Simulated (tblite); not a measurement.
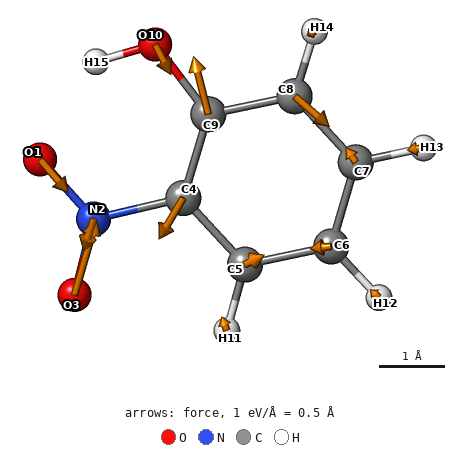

Starting geometry of C$_{6}$H$_{5}$NO$_{3}$ with the computed forces as orange arrows. Style: ball-and-stick. Shown at a tilt.

Method: tblite, GFN2-xTB geometry optimisation, gas phase. 

**Is this structure relaxed? If not, where do the atoms go?**

It isn't relaxed: the largest force vector, on O3, is 2.55 eV/Å. The final displacements follow the starting forces only in part (cosine between the two patterns 0.48). H11 moves most after the best rigid fit: 0.080 Å. Largest moves by element: H 0.080 Å, O 0.078 Å, N 0.048 Å, C 0.031 Å. Among the contacts that change: N2–C4 1.461 → 1.421 Å, N2–O3 1.249 → 1.211 Å, C9–O10 1.365 → 1.329 Å, C5–C6 1.399 → 1.373 Å. Bond angles that change, for instance: C4–C5–H11 121.6° → 117.9°, C8–C9–O10 114.4° → 118.0°, C9–C8–H14 120.3° → 117.3°. Over 19 geometry steps the energy falls by 0.190 eV.

Timing: the GFN2-xTB geometry optimisation behind this (15 atoms in its input) needed 0.13 s (wall time) on one thread of Arm Neoverse V1, with a peak memory of 0.18 GiB. The host was shared with other jobs, which can slow a run.
